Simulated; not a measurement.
# Stretching the linear V chain, part 2 of 3

Does stretching change the magnetism or the channel count of the linear V chain?

DFT PBE, plane waves, PAW; relaxation of a chain's period (the session's first sound run).

So far, absolute moment (μB): step 2 (relaxation of atoms and period) 4.06.

## Step 3: At a set period, period over the relaxed period 0.88, k-mesh 1×1×35

This step: DFT PBE, plane waves, PAW; channels and complex bands of a perfect chain.

The period is set to 0.88 times the relaxed one: shorter bonds widen the bands.

The cell differs from the one that the last finished run ended in (c 2.627 → 2.312 Å).

The input, input.yaml:

```yaml
crystal:
  lattice:
    - [7.5, 0.0, 0.0]
    - [0.0, 7.5, 0.0]
    - [0.0, 0.0, 2.3116798419]
  atoms:
    - { symbol: V, position: [0.5, 0.5, 0.0], spin: 2.96 }
magnetization:
  spin_polarized: true
kpoints:
  mp_grid: { grid: [1, 1, 35] }
scf:
  occupations: { method: fermi_dirac, width: 0.05 }
hamiltonian:
  xc: pbe
output:
  transmission:
    e_range: [-2, 2]
    de: 0.035
    kmesh: [1, 1]
    reduced_basis: true
    leads: [[0, 0]]
  stress: true
```

Command:

```bash
$ dft run input.yaml --threads 4 --pin off --max-ram 8192MiB --backend cpu --events-out ev --progress --plain --runs-dir out
```

Numbers of over 12 decimals in the logs are rounded to 6 here.

The program printed:

```text
[...]
Crystal: 1 atoms, lattice volume = 130.032 Å³
Basis set: ecut = 420 eV, 2527 PW (Γ)
Bands: 12, of which v1, the nominal top of the filled ones, is band 7 counted from 1 (6 counted from 0)
Symmetry: 16 space group operations
[...]
k-points: 18 of 35
[...]
Starting moments: Σ|m| = 2.96 μB on 1 of 1 site
[...]
SCF iter   1: F=—  HF=-2907.610351 eV  |F-HF|=—  |Δ(HF+E_count)|=         —  Δρ=3.37e-2 (↑1.46e-2 ↓3.37e-2)  dr2=1.70e0  dr2_m=6.07e-1  M=2.261 μB ∫|m|=2.261 μB  β_m=0.30  ethr=3.10e-3  ⟨swp⟩=5.8  Hψ=2505  notcnv=0
[...]
SCF iter  10: F=-2908.342461 eV  HF=-2908.342461 eV  |F-HF|=3.09e-9  |Δ(HF+E_count)|=   8.25e-8  Δρ=2.44e-6 (↑1.78e-6 ↓2.44e-6)  dr2=2.35e-9  dr2_m=4.94e-9  M=2.083 μB ∫|m|=2.083 μB  ethr=7.69e-10  ⟨swp⟩=3.4  Hψ=1618  notcnv=0
SCF 1 converged in 10 iterations: F = -2908.342461 eV  dr2 = 2.35e-9
[...]
transmission: 6 of 36 steps passed
transmission: 9 of 36 steps passed
[...]
transmission: 36 of 36 steps passed
SCF converged after 10 iterations
Magnetization: 2.0829 μB (7.5414 up, 5.4586 down)
Absolute magnetization: 2.0832 μB (∫|ρ↑−ρ↓|, with the PAW one-centre terms)
[...]
Per-site moments (μB) at R_I (Å): [(1.405516, 0.953568)]
Free energy (F): -2908.342461 eV
[...]
Internal energy: -2908.319679 eV  (E = F + TS)
E sigma→0 (E₀):  -2908.331070 eV
Entropy (-TS):   -0.022782 eV (-22.782 meV/atom)
Fermi energy:    -1.567923 eV
[...]
--- Stress (GPa, compression-positive) ---
       -0.275856       0.000000       0.000000
        0.000000      -0.275856       0.000000
        0.000000       0.000000      -2.748682
  P = ⅓ Tr σ = -1.1001 GPa (-11.001 kbar)
--- Band table (eV; the first three rows and the last of 36) ---
  k-point 0 ↑: bands = [... 3 lower, -38.8517, -4.8449, -3.1105, -2.3401, -2.3210, -0.3249, -0.3249, 0.7971, ... 1 higher]
  k-point 1 ↑: bands = [... 3 lower, -38.8652, -4.8040, -3.0906, -2.3312, -2.3124, -0.3630, -0.3630, 0.8248, ... 1 higher]
  k-point 2 ↑: bands = [... 3 lower, -38.9052, -4.6823, -3.0309, -2.3050, -2.2868, -0.4716, -0.4716, 0.9047, ... 1 higher]
  k-point 17 ↓: bands = [... 3 lower, -38.2474, -2.3159, -2.3159, 0.6828, 0.6883, 1.4474, 3.1445, 7.1698, ... 1 higher]
--- Transmission ---
  basis      : 497 plane waves across, 3 finite elements along
  points     : 1, standing for a mesh of 1 x 1
  filling    : by the input's occupations and mesh, since the crystals that have channels conduct as metals do. If one of these is a semiconductor, that mesh has misplaced its level
  energies   : 115 from -2.000000 to 1.990000 eV about the Fermi level, 0.035000 eV apart; the leads are filled to 0.000000 eV, and channels, transmission and decay are at -0.005000 eV
  crystal 0  : V1, at the sites [0, 0], period 2.3117 Å: whole cells are its period
    offset         : up to 0.0000 Å between an atom of the period and one for which it stands
    filled         : 4.9 meV under the level at which it is neutral
    channels       : 6.000000e0 up, 4.000000e0 down
    conductance    : 6.8872e14 S/m² at 300 K; may be off by some 0.0 % by where its bands' edges are placed, 0.0 % from the distance to neutral
```

It took 18 s on 4 threads of Arm Neoverse V1, shared host; peak memory 0.45 GiB; 60 s of CPU time.

This step gave:

```
energy at zero smearing                                   : -2908.3311 eV
total moment                                              : 2.083 μB
absolute moment                                           : 2.083 μB
channels at the energy nearest the Fermi level, spin up   : 6
channels at the energy nearest the Fermi level, spin down : 4
conductance of the lead as this run defines it            : 5.000 G₀
band gap                                                  : 0 eV
```

Open channels of the lead against energy, zero at the Fermi level:

```csv
energy (eV),spin up,spin down
-2.000,1,1
-1.510,4,1
-0.985,4,1
-0.495,6,3
-0.005,6,4
0.485,4,4
1.010,4,6
1.500,2,6
```

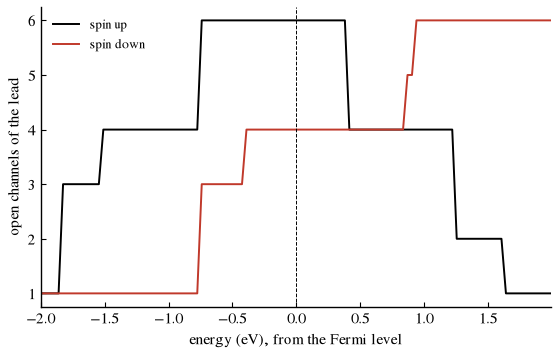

Open channels of the lead against energy.

Site moment by atom:

```csv
atom,site moment (μB)
V1,1.41
```

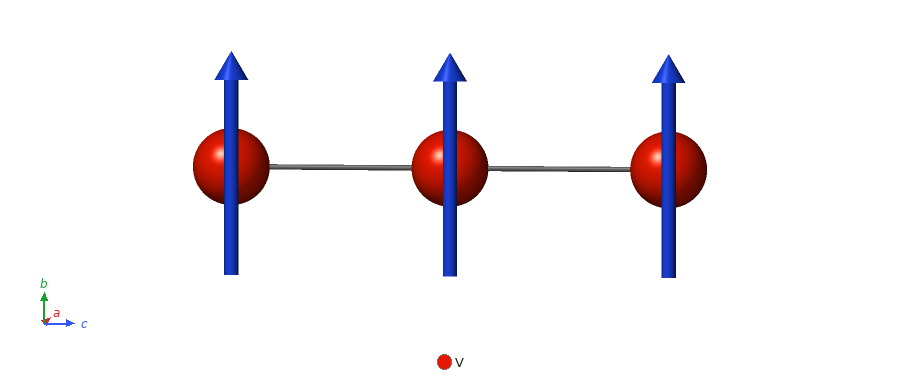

Site moment as arrows, the longest 1.41 μB. Up and down stand for the sign. Arrows give size and sign along the axis of quantisation, drawn up and down the page. 1×1×2 cells are drawn. Some periodic images of atoms are drawn too.

At the computed energy nearest the Fermi level there are 6 spin-up and 4 spin-down channels, and the thermal average gives 5.00 G₀.

## Step 4: The chain at a fixed length, period over the relaxed period 0.92, k-mesh 1×1×34

The period is set to 0.92 times the relaxed one: shorter bonds widen the bands.

The cell differs from the one that the last finished run ended in (c 2.312 → 2.417 Å).

Changes to input.yaml since step 3:

```diff
@@ -4,3 +4,3 @@
     - [0.0, 7.5, 0.0]
-    - [0.0, 0.0, 2.3116798419]
+    - [0.0, 0.0, 2.4167561984]
   atoms:
@@ -10,3 +10,3 @@
 kpoints:
-  mp_grid: { grid: [1, 1, 35] }
+  mp_grid: { grid: [1, 1, 34] }
 scf:
```

The program printed:

```text
[...]
Crystal: 1 atoms, lattice volume = 135.943 Å³
Basis set: ecut = 420 eV, 2633 PW (Γ)
Bands: 12, of which v1, the nominal top of the filled ones, is band 7 counted from 1 (6 counted from 0)
Symmetry: 16 space group operations
[...]
k-points: 18 of 34
[...]
Starting moments: Σ|m| = 2.96 μB on 1 of 1 site
[...]
--- Transmission ---
  basis      : 497 plane waves across, 3 finite elements along
  points     : 1, standing for a mesh of 1 x 1
[...]
crystal 0  : V1, at the sites [0, 0], period 2.4168 Å: whole cells are its period
[...]
filled         : 1.0 meV under the level at which it is neutral
    channels       : 6.000000e0 up, 1.000000e0 down
[...]
[key lines of the parts left out:]
SCF converged after 12 iterations
Magnetization: 4.0963 μB (8.5482 up, 4.4518 down)
Free energy (F): -2908.318623 eV
Fermi energy:    -1.338562 eV
P = ⅓ Tr σ = 0.9563 GPa (9.563 kbar)
```

Wall time 22 s (4 threads); peak memory 0.48 GiB.

At the computed energy nearest the Fermi level there are 6 spin-up and 1 spin-down channels, and the thermal average gives 3.46 G₀.

Between step 3 and this run (period over the relaxed period 0.92 and k-mesh 1×1×34) the value for the conductance of the lead as this run defines it moves from 5.00 G₀ to 3.46 G₀ (-31 %).

## Step 5: The chain at a fixed length, period over the relaxed period 0.96, k-mesh 1×1×32

The period is set to 0.96 times the relaxed one: shorter bonds widen the bands.

The cell differs from the one that the last finished run ended in (c 2.417 → 2.522 Å).

Changes to input.yaml since step 4:

```diff
@@ -4,3 +4,3 @@
     - [0.0, 7.5, 0.0]
-    - [0.0, 0.0, 2.4167561984]
+    - [0.0, 0.0, 2.5218325548]
   atoms:
@@ -10,3 +10,3 @@
 kpoints:
-  mp_grid: { grid: [1, 1, 34] }
+  mp_grid: { grid: [1, 1, 32] }
 scf:
```

The program printed:

```text
[...]
Crystal: 1 atoms, lattice volume = 141.853 Å³
Basis set: ecut = 420 eV, 2769 PW (Γ)
Bands: 12, of which v1, the nominal top of the filled ones, is band 7 counted from 1 (6 counted from 0)
Symmetry: 16 space group operations
[...]
k-points: 17 of 32
[...]
Starting moments: Σ|m| = 2.96 μB on 1 of 1 site
[...]
--- Transmission ---
  basis      : 497 plane waves across, 4 finite elements along
  points     : 1, standing for a mesh of 1 x 1
[...]
crystal 0  : V1, at the sites [0, 0], period 2.5218 Å: whole cells are its period
[...]
filled         : 1.8 meV under the level at which it is neutral
    channels       : 6.000000e0 up, 1.000000e0 down
[...]
[key lines of the parts left out:]
SCF converged after 12 iterations
Magnetization: 4.0629 μB (8.5314 up, 4.4686 down)
Free energy (F): -2908.405557 eV
Fermi energy:    -1.490711 eV
P = ⅓ Tr σ = 0.3272 GPa (3.272 kbar)
```

The job ended after 27 s (4 threads; peak memory 0.52 GiB).

At the computed energy nearest the Fermi level there are 6 spin-up and 1 spin-down channels, and the thermal average gives 3.43 G₀.

Between step 3 and this run (period over the relaxed period 0.96 and k-mesh 1×1×32) the value for the conductance of the lead as this run defines it moves from 5.00 G₀ to 3.43 G₀ (-31 %).

## Step 6: At a set period, period over the relaxed period 1, k-mesh 1×1×31

The period is set to 1.0 times the relaxed one, as the point of reference.

Changes to input.yaml since step 5:

```diff
@@ -4,3 +4,3 @@
     - [0.0, 7.5, 0.0]
-    - [0.0, 0.0, 2.5218325548]
+    - [0.0, 0.0, 2.6269089113]
   atoms:
@@ -10,3 +10,3 @@
 kpoints:
-  mp_grid: { grid: [1, 1, 32] }
+  mp_grid: { grid: [1, 1, 31] }
 scf:
```

The program printed:

```text
[...]
Crystal: 1 atoms, lattice volume = 147.764 Å³
Basis set: ecut = 420 eV, 2913 PW (Γ)
Bands: 12, of which v1, the nominal top of the filled ones, is band 7 counted from 1 (6 counted from 0)
Symmetry: 16 space group operations
[...]
k-points: 16 of 31
[...]
Starting moments: Σ|m| = 2.96 μB on 1 of 1 site
[...]
--- Transmission ---
  basis      : 497 plane waves across, 4 finite elements along
  points     : 1, standing for a mesh of 1 x 1
[...]
crystal 0  : V1, at the sites [0, 0], period 2.6269 Å: whole cells are its period
[...]
filled         : 3.8 meV over the level at which it is neutral
    channels       : 5.000000e0 up, 1.000000e0 down
[...]
[key lines of the parts left out:]
SCF converged after 19 iterations
Magnetization: 4.0358 μB (8.5179 up, 4.4821 down)
Free energy (F): -2908.429675 eV
Fermi energy:    -1.628252 eV
P = ⅓ Tr σ = -0.1361 GPa (-1.361 kbar)
```

Wall time 26 s (4 threads); peak memory 0.52 GiB.

At the computed energy nearest the Fermi level there are 5 spin-up and 1 spin-down channels, and the thermal average gives 3.19 G₀.

Between step 3 and this run (period over the relaxed period 1 and k-mesh 1×1×31) the value for the conductance of the lead as this run defines it moves from 5.00 G₀ to 3.19 G₀ (-36 %).

## Step 7: At a set period, period over the relaxed period 1.04, k-mesh 1×1×30

The period is set to 1.04 times the relaxed one: longer bonds narrow the bands.

The cell differs from the one that the last finished run ended in (c 2.627 → 2.732 Å).

Changes to input.yaml since step 6:

```diff
@@ -4,3 +4,3 @@
     - [0.0, 7.5, 0.0]
-    - [0.0, 0.0, 2.6269089113]
+    - [0.0, 0.0, 2.7319852677]
   atoms:
@@ -10,3 +10,3 @@
 kpoints:
-  mp_grid: { grid: [1, 1, 31] }
+  mp_grid: { grid: [1, 1, 30] }
 scf:
```

The program printed:

```text
[...]
Crystal: 1 atoms, lattice volume = 153.674 Å³
Basis set: ecut = 420 eV, 3057 PW (Γ)
Bands: 12, of which v1, the nominal top of the filled ones, is band 7 counted from 1 (6 counted from 0)
Symmetry: 16 space group operations
[...]
k-points: 16 of 30
[...]
Starting moments: Σ|m| = 2.96 μB on 1 of 1 site
[...]
--- Transmission ---
  basis      : 497 plane waves across, 4 finite elements along
  points     : 1, standing for a mesh of 1 x 1
[...]
crystal 0  : V1, at the sites [0, 0], period 2.7320 Å: whole cells are its period
[...]
filled         : 4.0 meV over the level at which it is neutral
    channels       : 5.000000e0 up, 1.000000e0 down
[...]
[key lines of the parts left out:]
SCF converged after 26 iterations
Magnetization: 4.0123 μB (8.5061 up, 4.4939 down)
Free energy (F): -2908.410373 eV
Fermi energy:    -1.743778 eV
P = ⅓ Tr σ = -0.4619 GPa (-4.619 kbar)
```

The job ended after 27 s (4 threads; peak memory 0.52 GiB; 92 s of CPU time).

At the computed energy nearest the Fermi level there are 5 spin-up and 1 spin-down channels, and the thermal average gives 3.04 G₀. The change of length costs 0.020 eV a cell and leaves an absolute moment of 4.01 μB a cell.

Between step 3 and this run (period over the relaxed period 1.04 and k-mesh 1×1×30) the value for the conductance of the lead as this run defines it moves from 5.00 G₀ to 3.04 G₀ (-39 %).

## Step 8: The chain at a fixed length, period over the relaxed period 1.08, k-mesh 1×1×29

The period is set to 1.08 times the relaxed one: longer bonds narrow the bands.

Changes to input.yaml since step 7:

```diff
@@ -4,3 +4,3 @@
     - [0.0, 7.5, 0.0]
-    - [0.0, 0.0, 2.7319852677]
+    - [0.0, 0.0, 2.8370616242]
   atoms:
@@ -10,3 +10,3 @@
 kpoints:
-  mp_grid: { grid: [1, 1, 30] }
+  mp_grid: { grid: [1, 1, 29] }
 scf:
```

The program printed:

```text
[...]
Crystal: 1 atoms, lattice volume = 159.585 Å³
Basis set: ecut = 420 eV, 3145 PW (Γ)
Bands: 12, of which v1, the nominal top of the filled ones, is band 7 counted from 1 (6 counted from 0)
Symmetry: 16 space group operations
[...]
k-points: 15 of 29
[...]
Starting moments: Σ|m| = 2.96 μB on 1 of 1 site
[...]
--- Transmission ---
  basis      : 497 plane waves across, 4 finite elements along
  points     : 1, standing for a mesh of 1 x 1
[...]
crystal 0  : V1, at the sites [0, 0], period 2.8371 Å: whole cells are its period
[...]
filled         : 1.1 meV over the level at which it is neutral
    channels       : 5.000000e0 up, 1.000000e0 down
[...]
[key lines of the parts left out:]
SCF converged after 19 iterations
Magnetization: 4.0088 μB (8.5044 up, 4.4956 down)
Free energy (F): -2908.361425 eV
Fermi energy:    -1.845453 eV
P = ⅓ Tr σ = -0.6855 GPa (-6.855 kbar)
```

The job ended after 16 s (4 threads; peak memory 0.46 GiB).

At the computed energy nearest the Fermi level there are 5 spin-up and 1 spin-down channels, and the thermal average gives 3.01 G₀. The change of length costs 0.071 eV a cell and leaves an absolute moment of 4.01 μB a cell.

Between step 3 and this run (period over the relaxed period 1.08 and k-mesh 1×1×29) the value for the conductance of the lead as this run defines it moves from 5.00 G₀ to 3.01 G₀ (-40 %).

## Step 9: At a set period, period over the relaxed period 1.13, k-mesh 1×1×27

The period is set to 1.13 times the relaxed one: longer bonds narrow the bands.

The cell differs from the one that the last finished run ended in (c 2.837 → 2.968 Å).

Changes to input.yaml since step 8:

```diff
@@ -4,3 +4,3 @@
     - [0.0, 7.5, 0.0]
-    - [0.0, 0.0, 2.8370616242]
+    - [0.0, 0.0, 2.9684070697]
   atoms:
@@ -10,3 +10,3 @@
 kpoints:
-  mp_grid: { grid: [1, 1, 29] }
+  mp_grid: { grid: [1, 1, 27] }
 scf:
```

The program printed:

```text
[...]
Crystal: 1 atoms, lattice volume = 166.973 Å³
Basis set: ecut = 420 eV, 3265 PW (Γ)
Bands: 12, of which v1, the nominal top of the filled ones, is band 7 counted from 1 (6 counted from 0)
Symmetry: 16 space group operations
[...]
k-points: 14 of 27
[...]
Starting moments: Σ|m| = 2.96 μB on 1 of 1 site
[...]
--- Transmission ---
  basis      : 497 plane waves across, 4 finite elements along
  points     : 1, standing for a mesh of 1 x 1
[...]
crystal 0  : V1, at the sites [0, 0], period 2.9684 Å: whole cells are its period
[...]
filled         : 0.8 meV over the level at which it is neutral
    channels       : 5.000000e0 up, 1.000000e0 down
[...]
[key lines of the parts left out:]
SCF converged after 15 iterations
Magnetization: 4.0307 μB (8.5153 up, 4.4847 down)
Free energy (F): -2908.275622 eV
Fermi energy:    -1.951889 eV
P = ⅓ Tr σ = -0.8515 GPa (-8.515 kbar)
```

Elapsed: 17 s, on 4 threads; peak memory 0.46 GiB.

At the computed energy nearest the Fermi level there are 5 spin-up and 1 spin-down channels, and the thermal average gives 2.99 G₀. The change of length costs 0.158 eV a cell and leaves an absolute moment of 4.03 μB a cell.

Between step 3 and this run (period over the relaxed period 1.13 and k-mesh 1×1×27) the value for the conductance of the lead as this run defines it moves from 5.00 G₀ to 2.99 G₀ (-40 %).

## Step 10: At a set period, period over the relaxed period 1.2, k-mesh 1×1×26

The period is set to 1.2 times the relaxed one: longer bonds narrow the bands.

The cell differs from the one that the last finished run ended in (c 2.968 → 3.152 Å).

Changes to input.yaml since step 9:

```diff
@@ -4,3 +4,3 @@
     - [0.0, 7.5, 0.0]
-    - [0.0, 0.0, 2.9684070697]
+    - [0.0, 0.0, 3.1522906935]
   atoms:
@@ -10,3 +10,3 @@
 kpoints:
-  mp_grid: { grid: [1, 1, 27] }
+  mp_grid: { grid: [1, 1, 26] }
 scf:
```

The program printed:

```text
[...]
Crystal: 1 atoms, lattice volume = 177.316 Å³
Basis set: ecut = 420 eV, 3499 PW (Γ)
Bands: 12, of which v1, the nominal top of the filled ones, is band 7 counted from 1 (6 counted from 0)
Symmetry: 16 space group operations
[...]
k-points: 14 of 26
[...]
Starting moments: Σ|m| = 2.96 μB on 1 of 1 site
[...]
--- Transmission ---
  basis      : 497 plane waves across, 4 finite elements along
  points     : 1, standing for a mesh of 1 x 1
[...]
crystal 0  : V1, at the sites [0, 0], period 3.1523 Å: whole cells are its period
[...]
filled         : 2.0 meV over the level at which it is neutral
    channels       : 5.000000e0 up, 1.000000e0 down
[...]
[key lines of the parts left out:]
SCF converged after 15 iterations
Magnetization: 4.0213 μB (8.5106 up, 4.4894 down)
Free energy (F): -2908.130298 eV
Fermi energy:    -2.119896 eV
P = ⅓ Tr σ = -0.9389 GPa (-9.389 kbar)
```

Run time: 21 s. Hardware: 4 threads; peak memory 0.47 GiB; 75 s of CPU time.

At the computed energy nearest the Fermi level there are 5 spin-up and 1 spin-down channels, and the thermal average gives 2.73 G₀. The change of length costs 0.307 eV a cell and leaves an absolute moment of 4.02 μB a cell.

Between step 3 and this run (period over the relaxed period 1.2 and k-mesh 1×1×26) the value for the conductance of the lead as this run defines it moves from 5.00 G₀ to 2.73 G₀ (-45 %).

(Continued in part 3 of 3.)

[Logs are printed without paths, hosts, clocks, repeated set-up lines and the standing remarks that a program may print on its own settings, such as how far it seeks lower states.]

[Hosts, paths, dates, database ids (printed as entryN), source tags and the programs' standing remarks are cut or masked in the printed files.]
